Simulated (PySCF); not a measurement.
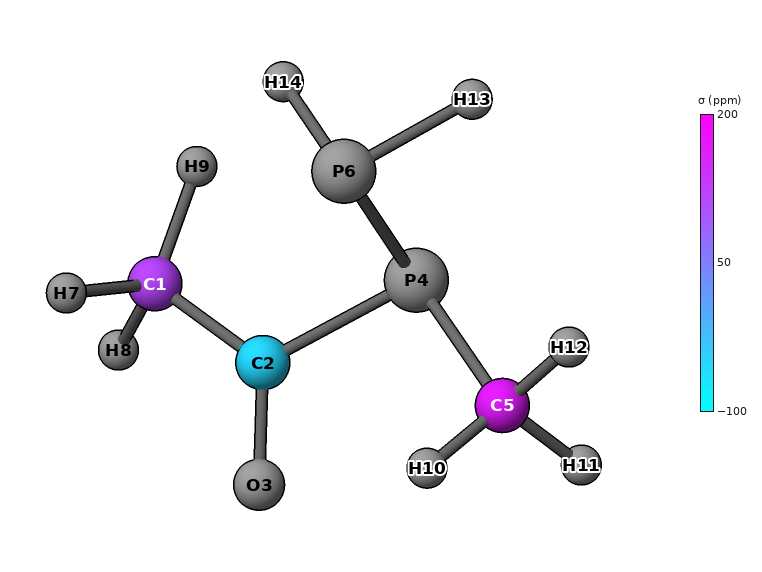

Atoms are coloured by their isotropic NMR shieldings (C only, the others grey). Geometry: a distorted geometry made from a computed GFN2-xTB structure, not a minimum. Level of theory: GIAO PBE0/pcSseg-1 NMR shielding, non-relativistic, gas phase (PySCF 2.14.0).

List the isotropic NMR shieldings of the C atoms.

```csv
atom,σ (ppm)
C1,117.0
C2,−53.7
C5,166.6
```

The PBE0/pcSseg-1 NMR shielding run behind this (14 atoms in its input) took 21 s (wall time) on one thread (processor not recorded).
